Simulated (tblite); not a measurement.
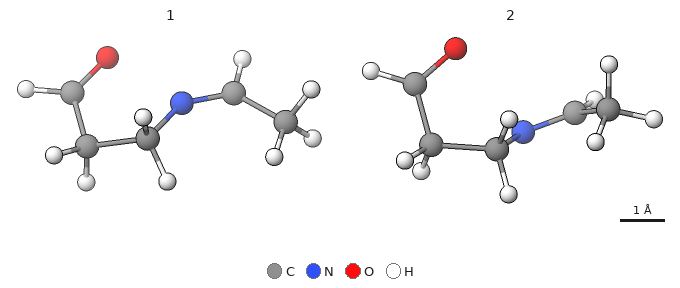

Two geometries of C$_{5}$H$_{9}$NO (charge +1, multiplicity 2), drawn at one scale. One is the start of a relaxation, the other its converged end. A ball-and-stick model, seen at a tilt.

The calculation used GFN2-xTB geometry optimisation, gas phase (tblite 0.8.0). 

### Which geometry has the lower energy?

Structure 1 is the relaxed one. Over 114 geometry steps the energy falls by 1.097 eV. The atom that moves furthest after the best rigid fit is an H atom (1.19 Å). By element the largest moves are H 1.19 Å, N 1.02 Å, O 0.78 Å, C 0.65 Å. Near-neighbour distances that change, for instance: C–O 1.244 → 1.192 Å, C–N 1.432 → 1.399 Å, C–N 1.272 → 1.241 Å, C–H 1.120 → 1.095 Å. Bond angles that change, for instance: C–N–C 116.5° → 140.0°, C–C–H 123.4° → 114.4°, C–C–O 115.3° → 123.4°. Among other motions, groups turn about C–N by about 50°, C–C by about 30°, C–C by about 20°. The run took 1.4 s on 1 thread of Intel(R) Xeon(R) Processor @ 2.70GHz, with other jobs on the host.
